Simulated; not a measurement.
**WF4: geometry relaxation (part 1 of 4)**

- system: WF4 (molecule in a box, 5 atoms in the cell)
- method: DFT r2SCAN, scalar-relativistic, plane waves, PAW, spin-polarised

It belongs to a series of runs on one base structure; here: gas reference in a box of 15 x 15.5 x 16 A. Figures and captions count atoms from 1; the log counts them from 0 in places.

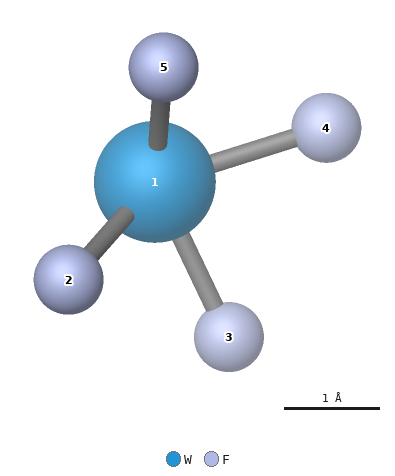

**Figure 1.** The input geometry (ball-and-stick view of the molecule without its box, seen at a tilt; atoms are numbered from 1 in the order of the input). Bond lengths as drawn: F–W 1.85 to 1.91 Å.

## The input
```yaml
crystal:
  lattice:
    - [15.0, 0.0, 0.0]
    - [0.0, 15.5, 0.0]
    - [0.0, 0.0, 16.0]
  atoms:
    - { symbol: W, position: [0.4992152759, 0.500872291, 0.462792499], spin: 2.0 }
    - { symbol: F, position: [0.6169287787, 0.498630783, 0.5079585764] }
    - { symbol: F, position: [0.5004414616, 0.6106001326, 0.5076883204] }
    - { symbol: F, position: [0.3835881449, 0.501656447, 0.5118760206] }
    - { symbol: F, position: [0.4998263389, 0.3882403464, 0.5096845835] }
  symmetry: { detect: false }
basis:
  ecutwfc: 500
kpoints:
  mp_grid: { grid: [1, 1, 1] }
hamiltonian:
  xc: r2scan
scf:
  occupations: { method: gaussian, width: 0.005 }
output:
  forces: true
  eigenvalues: true
  populations: true
magnetization:
  spin_polarized: true
relax:
  adjacent_minimum: "off"
  f_tol: 0.01
  max_steps: 80
```

Machine: 8 threads of an x86-64 CPU, shared host.

Launched with:
```bash
dft run input.yaml --threads 8 --pin off --max-ram 22528MiB --backend cpu --events-out ev --progress --plain --runs-dir out
```

## What the program printed
```
Engine: dft, x86_64-unknown-linux-gnu
Pseudopotentials: kind: paw
Pseudopotential: W, paw, valence charge 14, recommended cutoff 500 eV (meta_gga), W.paw
Pseudopotential: F, paw, valence charge 7, recommended cutoff 500 eV (meta_gga), F.paw
Functional definition: r2SCAN
  parameter k0 = 0.174
  parameter k1 = 0.065
  parameter a1 = 4.9479
  exchange = r2scan_x(k0 = k0, k1 = k1, a1 = a1)
  correlation = r2scan_c
Crystal: 5 atoms, lattice volume = 3720.000 Å³
Basis set: ecut = 500 eV, 94389 PW (Γ), exchange–correlation on 480×480×480 points (64 copies of the dense FFT grid, shifted against one another)
Bands: 27, of which v1, the nominal top of the filled ones, is band 21 counted from 1 (20 counted from 0)
Symmetry: 1 space group operations
k-points: 1
Non-local potential: W, projectors of the file, l = 0: 3, l = 1: 2, l = 2: 2, l = 3: 1
Non-local potential: F, projectors of the file, l = 0: 2, l = 1: 2, l = 2: 1
PAW form: soft (Blöchl's): semilocal exchange-correlation on the pseudo side does not see the compensation charge
PAW frozen core: W, regenerated for the run's functional (the file was generated under x = pbe(κ = 0.804, μ = 0.2195149727645171), c = pbe(β = 0.06672455060314922))
PAW frozen core: F, regenerated for the run's functional (the file was generated under x = pbe(κ = 0.804, μ = 0.2195149727645171), c = pbe(β = 0.06672455060314922))
PAW one-centre angular grid: W, 590 points (default); XC on 160 Gauss nodes
PAW one-centre angular grid: F, 302 points (default); XC on 160 Gauss nodes
Initial density: superposition of atomic densities (neutral atoms: chi_scale 0, normalization atom)
Starting moments: Σ|m| = 2 μB on 1 of 5 sites
Initial wavefunctions: pseudopotential atomic-orbital guess
Functional: x = r2scan, c = r2scan; τ floored in thin density (d = 2e-4 eV/Å³)
```

Run time: the r2SCAN relaxation behind this (5 atoms in its input) took 18 min on 8 threads (processor not recorded). The program was a development build.
